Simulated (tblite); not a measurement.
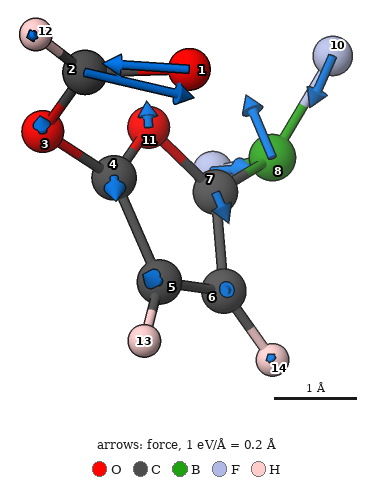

Starting geometry of C₅H₃BF₂O₃ with the computed forces as blue arrows. A ball-and-stick model, seen from a free direction.

The calculation used GFN2-xTB geometry optimisation, gas phase in tblite. 

> What follows when this structure is relaxed?

It isn't relaxed: the largest force vector, on a C atom, is 7.42 eV/Å. The final displacements have little in common with the starting forces (cosine between the two patterns 0.29). The atom that moves furthest after the best rigid fit is an F atom (1.33 Å). By element the largest moves are F 1.33 Å, O 1.08 Å, H 0.70 Å, C 0.39 Å, B 0.32 Å. Near-neighbour distances that change, for instance: B–F 1.458 → 1.314 Å, C–O 1.286 → 1.187 Å, C–O 1.404 → 1.348 Å, C–O 1.393 → 1.357 Å. Among the angles between lasting bonds that change: O–C–H 124.0° → 106.8°, O–C–O 113.5° → 127.3°, C–B–F 113.8° → 124.4°. Among other motions, torsion angles change about C–O by about 60°. Over 126 geometry steps the energy falls by 48.9 kcal/mol.

The GFN2-xTB geometry optimisation behind this (14 atoms in its input) needed 1.4 s (wall time) on one thread of Arm Neoverse N1, with a peak memory of 0.18 GiB. The host was shared, so the time is rough.
